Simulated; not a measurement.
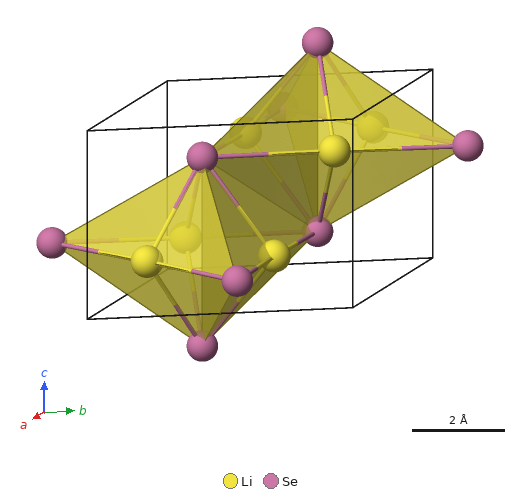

Fig. 1: The structure (polyhedral view of the cell of the calculation, seen slightly off an axis; polyhedra are completed across the faces of the cell).

# Single-point calculation, with input and output: Li₃Se

- system: Li₃Se (P6₃/mmc, 8 atoms in the cell)
- method: DFT, PBE, plane waves, PAW, no spin polarisation

The structure was made by swapping elements on the sites of another compound; it need not be a known phase.

Log
```
Engine: dft, x86_64-unknown-linux-gnu
Pseudopotentials: kind: paw
Pseudopotential: Li, paw, valence charge 3, recommended cutoff 420 eV (normal), Li.paw
Pseudopotential: Se, paw, valence charge 16, recommended cutoff 420 eV (normal), Se.paw
Functional definition: PBE
  parameter kappa = 0.804
  parameter beta = 0.06672455060314922
  exchange = pbe_x(kappa = kappa, mu = beta*pi^2/3)
  correlation = pbe_c(beta = beta)
Crystal: 8 atoms, lattice volume = 128.348 Å³
Basis set: ecut = 420 eV, 2475 PW (Γ), exchange–correlation on 80×80×60 points (8 copies of the dense FFT grid, shifted against one another)
Bands: 33, of which v1, the nominal top of the filled ones, is band 25 counted from 1 (24 counted from 0)
Symmetry: 24 space group operations
Space group: P63/mmc (ITA 194), of the structure as read, at distance tolerance 5.0e-5 Å
k-points: 95 of 1152
Non-local potential: Li, projectors of the file, l = 0: 3, l = 1: 2, l = 2: 1
Non-local potential: Se, projectors of the file, l = 0: 2, l = 1: 2, l = 2: 3, l = 3: 1
PAW form: soft (Blöchl's): semilocal exchange-correlation on the pseudo side does not see the compensation charge
PAW one-centre angular grid: Li, 110 points (default); XC on 64 Gauss nodes
PAW one-centre angular grid: Se, 590 points (default); XC on 64 Gauss nodes
Initial density: superposition of atomic densities (neutral atoms: chi_scale 0, normalization atom), corrected by the library's trained network
Initial wavefunctions: pseudopotential atomic-orbital guess
Functional: x = pbe(κ = 0.804, μ = 0.2195149727645171), c = pbe(β = 0.06672455060314922)
SCF iter   1: F=—  HF=-12173.023681 eV  |F-HF|=—  |Δ(HF+E_count)|=         —  Δρ=1.89e-3  dr2=1.27e-2  ethr=1.77e-3  ⟨swp⟩=6.7  Hψ=13145  notcnv=0
preconditioner: auto → Resta (q_TF=auto, 2.332 Å⁻¹)  ε∞=4.2  [insulator: Δε(μ)=0.089 eV  Ē_g=6.864 eV  σ=0.001 eV  W_gap=0.90  n_scr=26 (ndim 8)  ℏωp=12.3 eV  f_vac=0.000  D(μ)=22.36/eV (n_scr^D=402)  ε∞_Penn≈4.2]
SCF iter   2: F=—  HF=-12173.020403 eV  |F-HF|=—  |Δ(HF+E_count)|=   3.28e-3  S|Δr|=    0.00e0  Δρ=1.07e-3  dr2=4.10e-3  ethr=2.54e-5  ⟨swp⟩=2.3  Hψ=4994  notcnv=0  defer=248
SCF iter   3: F=—  HF=-12173.019241 eV  |F-HF|=—  |Δ(HF+E_count)|=   1.16e-3  S|Δr|=    0.00e0  Δρ=3.49e-4  dr2=6.78e-4  ethr=8.20e-6  ⟨swp⟩=2.0  Hψ=5775  notcnv=0  defer=153
automatic band count: iteration 3 solves 32 bands in place of 33: the levels show a gap, and the empty bands left out lie too high to hold charge; the band table lists the bands solved (type scf.n_extra_bands for more)
SCF iter   4: F=—  HF=-12173.018873 eV  |F-HF|=—  |Δ(HF+E_count)|=   3.68e-4  S|Δr|=    0.00e0  Δρ=1.01e-4  dr2=2.58e-5  ethr=1.36e-6  ⟨swp⟩=2.2  Hψ=5806  notcnv=0  defer=153
SCF iter   5: F=—  HF=-12173.018921 eV  |F-HF|=—  |Δ(HF+E_count)|=   4.76e-5  S|Δr|=    0.00e0  Δρ=4.26e-5  dr2=2.45e-6  ethr=5.16e-8  ⟨swp⟩=2.1  Hψ=5613  notcnv=0  defer=153
SCF iter   6: F=-12173.018921 eV  HF=-12173.018921 eV  |F-HF|=4.06e-9  |Δ(HF+E_count)|=   2.68e-7  S|Δr|=    0.00e0  Δρ=4.33e-6  dr2=3.02e-8  ethr=2.00e-10  ⟨swp⟩=5.2  Hψ=13114  notcnv=0
SCF 1 converged in 6 iterations: F = -12173.018921 eV  dr2 = 3.02e-8
  greatest PAW one-centre occupation: 1.000 electrons in one spin orbital (limit 2), on the Se atom at site 7 (counted from 0), in its partial waves of l = 2
SCF converged after 6 iterations
Stability not checked: this state was not tested for a lower state beside it, because cold or Methfessel-Paxton smearing, or corrected tetrahedra, fill the levels in a way that the test cannot read (fill_not_monotonic; see scf.lower_state_search)
Free energy (F): -12173.018921 eV
Harris-Foulkes:  -12173.018921 eV  (|F-HF|=4.06e-9)
Internal energy: -12173.018921 eV  (E = F + TS)
E sigma→0 (E₀):  -12173.018921 eV
Entropy (-TS):   0.000001 eV (0.000 meV/atom)
Fermi energy:    5.861799 eV
--- Per-component energies (eV) ---
  E_band       = -1346.098783
  E_kinetic    = 370.812524
  E_local      = -6383.679258  (includes V_loc(G=0)·N_el)
  E_nonlocal   = -1391.378000
  E_hartree    = 2989.123742
  E_xc         = -274.817691
  E_vxc        = -282.131851  (∫ρ·V_xc dr)
  E_paw        = -3948.634233  (= ΣΔE_a)
  E_vpaw       = 362.023600  (= ΣTr[D̂ρ^β])
  E_aug_tail   = -0.001176  (compensation charges beyond the density's cutoff)
  E_ewald      = -3534.444829
  E_smearing   = 0.000001  (= −TS)
  E_closure    = 0.000000  (closes the sum)
  Σ components = -12173.018921   (vs F -12173.018921, Δ=0.00e0)
--- Forces (eV/Å), atoms counted from 1 ---
  atom   1  Li     0.00000000     0.00388768     0.00000000
  atom   2  Li    -0.00336683     0.00194384     0.00000000
  atom   3  Li    -0.00336683    -0.00194384     0.00000000
  atom   4  Li    -0.00000000    -0.00388768     0.00000000
  atom   5  Li     0.00336683    -0.00194384     0.00000000
  atom   6  Li     0.00336683     0.00194384     0.00000000
  atom   7  Se    -0.00000000    -0.00000000     0.00000000
  atom   8  Se     0.00000000     0.00000000     0.00000000
  max |Σ_I F_I| component: 6.14e-18 eV/Å
--- Stress (GPa, compression-positive) ---
       -0.010897      -0.000000       0.000000
       -0.000000      -0.010897       0.000000
        0.000000       0.000000      -0.007661
  P = ⅓ Tr σ = -0.0098 GPa (-0.098 kbar)
--- Band table (eV; the first three rows and the last of 95) ---
  k-point 0: bands = ["-42.4644", "-42.4644", "-42.4643", "-42.4643", "-42.4630", "-42.4630", "-42.4628", "-42.4628", "-42.4614", "-42.4611", "-41.3670", "-41.3426", "-41.3426", "-41.3286", "-41.3247", "-41.3247", "-8.2239", "-7.5024", "0.8473", "0.8473", "1.7572", "2.5514", "2.5514", "3.2309", "3.7641", "7.4658", "7.6952", "8.9111", "8.9111", "10.2446", "10.5340", "10.5340"]
  k-point 1: bands = ["-42.4644", "-42.4644", "-42.4643", "-42.4643", "-42.4630", "-42.4630", "-42.4628", "-42.4628", "-42.4613", "-42.4611", "-41.3656", "-41.3419", "-41.3419", "-41.3301", "-41.3253", "-41.3253", "-8.1809", "-7.5077", "0.9129", "0.9129", "1.5194", "2.4949", "2.4949", "2.7922", "3.8748", "7.9537", "8.3543", "8.8786", "8.8786", "9.3039", "9.9619", "9.9619"]
  k-point 2: bands = ["-42.4644", "-42.4644", "-42.4643", "-42.4643", "-42.4630", "-42.4630", "-42.4629", "-42.4629", "-42.4612", "-42.4610", "-41.3614", "-41.3398", "-41.3398", "-41.3343", "-41.3271", "-41.3271", "-8.0621", "-7.5340", "1.0739", "1.1013", "1.1013", "1.9658", "2.3266", "2.3266", "4.2013", "7.6344", "8.6891", "8.6891", "9.2119", "9.2119", "9.7137", "9.8028"]
  k-point 94: bands = ["-42.4643", "-42.4643", "-42.4643", "-42.4643", "-42.4631", "-42.4631", "-42.4631", "-42.4631", "-42.4610", "-42.4610", "-41.3439", "-41.3439", "-41.3373", "-41.3373", "-41.3333", "-41.3333", "-7.7292", "-7.7292", "0.3238", "0.3238", "1.5424", "1.5424", "2.5873", "2.5873", "6.2773", "6.2773", "7.2785", "7.2785", "9.8738", "9.8738", "9.8918", "9.8918"]
```

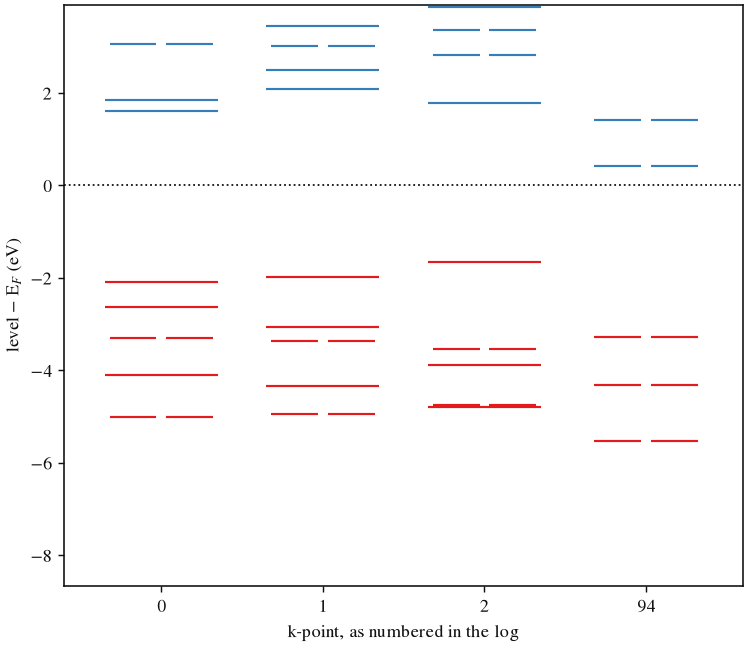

Fig. 2: Kohn–Sham levels near the Fermi level (dotted) at the few k-points that the log prints; levels within 0.02 eV of each other stand side by side. The system is metallic on the full mesh.

This output came from the following input.

Input file
```yaml
crystal:
  lattice:
    - [5.9446523588, 0.0, 0.0]
    - [-2.9723261794, 5.1482199594, 0.0]
    - [0.0, 0.0, 4.1937731486]
  atoms:
    - { symbol: Li, position: [0.826557982, 0.6531159641, 0.25] }
    - { symbol: Li, position: [0.173442018, 0.826557982, 0.75] }
    - { symbol: Li, position: [0.3468840359, 0.173442018, 0.25] }
    - { symbol: Li, position: [0.173442018, 0.3468840359, 0.75] }
    - { symbol: Li, position: [0.826557982, 0.173442018, 0.25] }
    - { symbol: Li, position: [0.6531159641, 0.826557982, 0.75] }
    - { symbol: Se, position: [0.3333333333, 0.6666666667, 0.25] }
    - { symbol: Se, position: [0.6666666667, 0.3333333333, 0.75] }
basis:
  ecutwfc: 420
kpoints:
  mp_grid: { grid: [12, 12, 8] }
hamiltonian:
  xc: pbe
scf:
  occupations: { method: cold, width: 0.001 }
output:
  forces: true
  eigenvalues: true
  stress: true
```

Launch command:
```bash
dft run input.yaml --threads 1 --pin off --max-ram 2560MiB --backend cpu --events-out ev --progress --plain --runs-dir out
```

Summary

- outcome: converged
- space group (tolerance 0.01 Å): P6₃/mmc (194)
- electrons treated: 50
- free energy: −12173.0189 eV
- Fermi energy: 5.862 eV
- gap on the k-point mesh: none (metallic)
- pressure: −0.01 GPa
- largest force (length of the vector): 0.004 eV/Å
- hardware: 1 thread of AMD EPYC (Zen 3), 24 GiB of memory available, shared host
- wall time: 14 s
- peak memory: 0.6 GiB

Remarks

Settings chosen away from the usual ones: scf.occupations.method set to cold (from gaussian); scf.occupations.width set to 0.001 (from 0.1).
